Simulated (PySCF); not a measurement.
Run report: WH₂O₂, frequency calculation

System: WH₂O₂.
Method: UKS-based PBE0, W def2-TZVP with ECP60, O def2-TZVP, H def2-TZVP; non-relativistic Hamiltonian with a scalar-relativistic core potential; density fitting (PySCF 2.14.0).

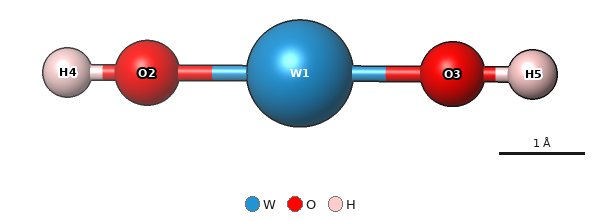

Figure 1. The structure (ball-and-stick view, seen on its broad side; atoms are numbered from 1 in the order of the input). Sticks mark near contacts.

**Input**
```python
from pyscf import gto, scf, dft
mol = gto.M(atom='''
W      0.000000     0.000000     0.000000
O      1.821318    -0.000000     0.000000
O     -1.821318     0.000000    -0.000000
H      2.774276    -0.000000     0.000000
H     -2.774276     0.000000    -0.000000''',
    basis={'W': 'def2-TZVP', 'O': 'def2-TZVP', 'H': 'def2-TZVP'},
    ecp={'W': 'def2-TZVP'},
    charge=0, spin=0)
mf = dft.UKS(mol, xc='PBE0')
mf.grids.atom_grid = (75, 302)
aux = {'W': 'def2-universal-JKFIT', 'O': 'def2-universal-JKFIT', 'H': 'def2-universal-JKFIT'}
mf = mf.density_fit(auxbasis=aux)
mf.conv_tol = 1e-09
mf.diis_space = 10
mf.max_cycle = 60
mf.verbose = 4
mf.kernel()
```

The script is an equivalent of the set-up of the self-consistent field. The run itself was carried out by a driver, which started from the orbitals of the step before it where there was one and computed the further properties.

Run as:
```bash
OMP_NUM_THREADS=4 python axn.py task.json out
```

**The program's output**
```
init E= -218.631473887136
  alpha nocc = 16  HOMO = -0.200899279919338  LUMO = -0.0623881287487471
  beta  nocc = 16  HOMO = -0.200901108007204  LUMO = -0.0623881287487471
  HOMO = -0.200899279919  LUMO = -0.0623881287487  gap/eV = 3.76908
cycle= 1 E= -218.631473887132  delta_E= 3.58e-12  |g|= 3.94e-06  |ddm|= 2.8e-06
  alpha nocc = 16  HOMO = -0.200899055461745  LUMO = -0.0623877929908936
  beta  nocc = 16  HOMO = -0.200900883941901  LUMO = -0.0623877929908936
  HOMO = -0.200899055462  LUMO = -0.0623877929909  gap/eV = 3.76908
Extra cycle  E= -218.631473887113  delta_E= 1.91e-11  |g|= 8.21e-06  |ddm|= 5.93e-06
converged SCF energy = -218.631473887113  <S^2> = 1.0008467  2S+1 = 2.2368252
```

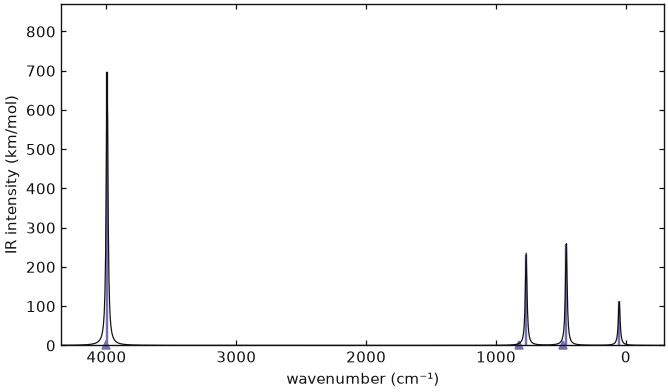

Figure 2. Harmonic infrared spectrum, unscaled: sticks (degenerate modes added up, dark ones marked on the axis) with a Lorentzian envelope of 16 cm⁻¹ full width, scaled to the tallest stick. 10 modes from 51 to 4000 cm⁻¹, none imaginary. The strongest line is at 3995 cm⁻¹ (697 km/mol). All modes, in cm⁻¹ (km/mol): 51 (57), 51 (57), 459 (129), 459 (129), 485 (0.0), 485 (0.0), 768 (229), 823 (0.0), 3995 (697), 4000 (0.0).

**Key numbers**

| quantity | value |
| --- | --- |
| outcome | converged |
| total energy | −218.631474 hartree |
| ⟨S²⟩ | 1.001 |
| HOMO | −5.47 eV |
| LUMO | −1.70 eV |
| zero-point energy | 0.026373 hartree |
| dipole moment | 0.00 D |
| wavenumbers, lowest and highest | 51 and 4000 cm⁻¹ |
| hardware | 4 threads of Arm Neoverse V1, 24 GiB of memory available, shared host |
| wall time | 66 s (CPU time 3.3 min) |
| peak memory | 1.7 GiB |

Checks after the run noted: the SCF density has lower symmetry than the nuclear frame; spin contamination. ⟨S²⟩ is 1.00 against 0.00 for a pure state: the solution is spin-contaminated.
